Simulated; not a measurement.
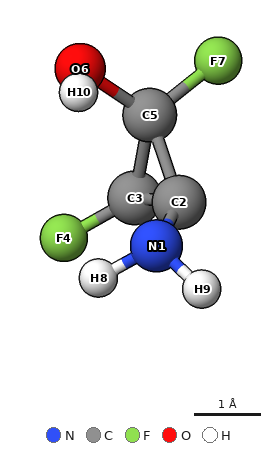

C3H3F2NO, before the relaxation. The picture is a ball-and-stick view, seen from a free direction.

The run was meant to prepare an end point of a later path (inversion) calculation, from a guessed geometry; whether the relaxed structure still is that end point isn't judged here.

The calculation used an electronic-structure code, RKS PBE-D4/6-31G.

The input:
```yaml
crystal:
  periodic: [false, false, false]
  atoms:
    - { symbol: "N", position_ang: [-0.4072, -0.1067, 1.4066] }
    - { symbol: C, position_ang: [0.448, -0.441, 0.4228] }
    - { symbol: C, position_ang: [0.1776, -1.0676, -0.742] }
    - { symbol: F, position_ang: [-0.9761, -1.4355, -1.0226] }
    - { symbol: C, position_ang: [0.7431, 0.267, -0.8325] }
    - { symbol: O, position_ang: [-0.0462, 1.431, -1.2081] }
    - { symbol: F, position_ang: [2.1172, 0.3683, -1.1352] }
    - { symbol: H, position_ang: [-1.3459, -0.4093, 1.1619] }
    - { symbol: H, position_ang: [-0.1796, -0.4499, 2.3336] }
    - { symbol: H, position_ang: [-0.4478, 1.7926, -0.3815] }
basis:
  gaussian: { orbitals: "6-31G" }
hamiltonian:
  xc: pbe
  dispersion: d4
relax:
  f_tol: 0.015
  max_steps: 40
output:
  orbitals: {}
```

Run as
```bash
dft run input.yaml --threads 1 --pin off --max-ram 2048MiB --backend cpu --events-out ev --progress --plain --runs-dir out
```

Q: What does the optimiser find from here?

A: The energy falls by 2.186 eV in 14 accepted moves (17 points after the start). Largest force component: 7.5 eV/Å at the start, 0.0086 eV/Å at the end. The line search rejected the trial steps at points 7, 13, 15 of the run, counted from 0. The largest move after the best rigid fit is that of H8, 1.29 Å. By element the largest moves are H 1.29 Å, F 0.77 Å, O 0.63 Å, C 0.63 Å, N 0.47 Å. Some distances before and after: C3–F4 1.243 → 1.382 Å, C2–C5 1.471 → 1.523 Å, C5–O6 1.456 → 1.422 Å, C5–F7 1.411 → 1.430 Å. Bond angles that change, for instance: N1–C2–C3 128.2° → 153.5°, C2–C3–F4 121.2° → 144.8°, F4–C3–C5 128.3° → 149.0°. Among other motions, torsion angles change about C5–O6 by about 75°. The run took 59 s on 1 thread of Arm Neoverse V2, with other jobs on the host, peak memory 0.17 GiB.

Final geometry:

```xyz
10

N    -0.3803   -0.4789    1.7000
C    -0.1513   -0.3552    0.3749
C    -0.3104   -0.7115   -0.9107
F    -0.8968   -1.6265   -1.7648
C     0.6334    0.3779   -0.7052
O     0.4809    1.7462   -1.0628
F     2.0492    0.1813   -0.7488
H    -0.9473   -1.2342    2.0705
H     0.0693    0.1473    2.3577
H    -0.4635    1.9025   -1.3079
```

The end point in the same view:

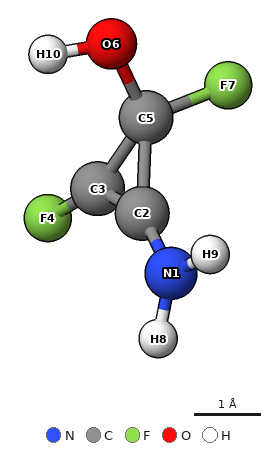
